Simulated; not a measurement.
# BGePH (doublet): trial inputs and their diagnosis at distance Ge2–H4 = 2.868 Å

2 inputs are run for BGePH (doublet) as typed; the log has to tell whether the result can be used and what must change.

The runs use an electronic-structure code, Gaussian basis; the settings change from run to run.

## 1. The geometry

The geometry derives from a PBE0/def2-TZVP stationary point (not a proven minimum). One bond is set to the value named and the two fragments are kept rigid. No spin-orbit coupling is included. The filled d shell of Ge counts as core when cores are frozen.

4 atoms, charge 0, spin multiplicity 2.

Atoms are counted from 1 here; the program's logs count them from 0.

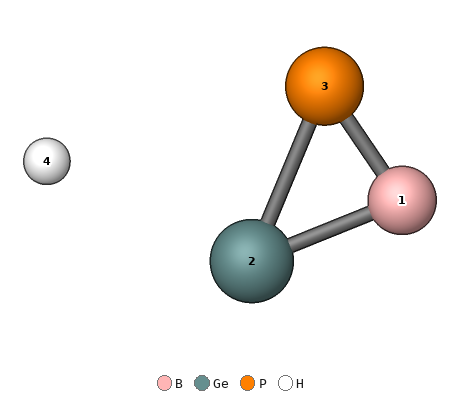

The geometry (boron pink, germanium teal, phosphorus orange, hydrogen white); atoms are numbered from 1 in the order of the file.

## 2. Attempt 1

in.yaml reads:

```yaml
crystal:
  periodic: [false, false, false]
  atoms:
    - {symbol: B, position_ang: [0.000000, -1.258328, -0.806537]}
    - {symbol: Ge, position_ang: [0.000000, 0.021824, 0.785204]}
    - {symbol: P, position_ang: [0.000000, 0.294121, -1.590604]}
    - {symbol: H, position_ang: [0.000000, 2.885548, 0.941750]}
basis:
  gaussian: {orbitals: 6-31G, point_charges: [{charge: -1.00, position_ang: [3.952, 0.004, -0.553]}]}
magnetization: {spin_polarized: false, initial_magnetization: 1}
hamiltonian: {xc: {name: PBE0}}
correlation: {method: fic_mrcisd_q, electrons: outside_noble_gas}
scf: {omitted_lower_state_checks: [cluster_reference]}
```

Run with:

```console
dft run in.yaml --threads 1 --pin off --events-out ev --progress --plain --max-ram 2393MiB
```

The program printed:

```text
Error: this correlation method needs an active space: name one as the reference
```

Run time: 0.06 s. Hardware: 1 thread of AMD EPYC 7R43, shared host.

**Diagnosis.** The run was refused. This method needs an active space and has none. To mend it, add an active_space block.

## 3. Attempt 2

in.yaml reads:

```yaml
crystal:
  periodic: [false, false, false]
  atoms:
    - {symbol: B, position_ang: [0.000000, -1.258328, -0.806537]}
    - {symbol: Ge, position_ang: [0.000000, 0.021824, 0.785204]}
    - {symbol: P, position_ang: [0.000000, 0.294121, -1.590604]}
    - {symbol: H, position_ang: [0.000000, 2.885548, 0.941750]}
basis:
  gaussian: {orbitals: cc-pVDZ}
magnetization: {spin_polarized: true, initial_magnetization: 1}
correlation: {method: mp2, electrons: outside_noble_gas}
scf: {max_iter: 3}
```

Launched as before.

The program printed:

```text
Error: invalid value for `basis.gaussian`: such a run doesn't read scf.max_iter; remove what it names
```

Run time: 0.06 s. Hardware: 1 thread of AMD EPYC 7R43, shared host.

**Diagnosis.** The run was refused. The input holds a key that the program doesn't read here. Cure: remove it or spell it as the reference does.

## 4. Summary

| attempt | level | ended | cause | time |
| --- | --- | --- | --- | --- |
| 1 | 'fic_mrcisd_q'/6-31G | refused | this method needs an active space and has none | 0.06 s |
| 2 | MP2 on UHF/cc-pVDZ | refused | the input holds a key that the program doesn't read here | 0.06 s |

2 refused.
